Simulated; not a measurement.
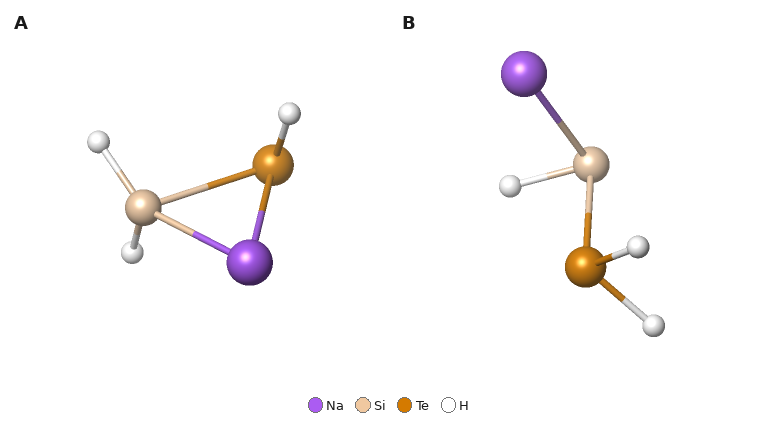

2 stationary structures of one formula. Geometries: PBE0-D4/def2-TZVP. Electronic energies: B3LYP-D4/def2-TZVPP, without zero-point energy. No frequency run is at hand to confirm each as a minimum.

Rank them by energy, lowest first.

Answer. A is lowest (C1); B lies 207.6 kJ/mol above it (C1).

Of two timed runs behind this (B3LYP-D4/def2-TZVPP; inputs of 6 atoms), the shorter took 3.2 s of wall time and the longer 3.4 s, on 2 threads of Arm Neoverse V2. The hosts were shared, and the program was a development build.
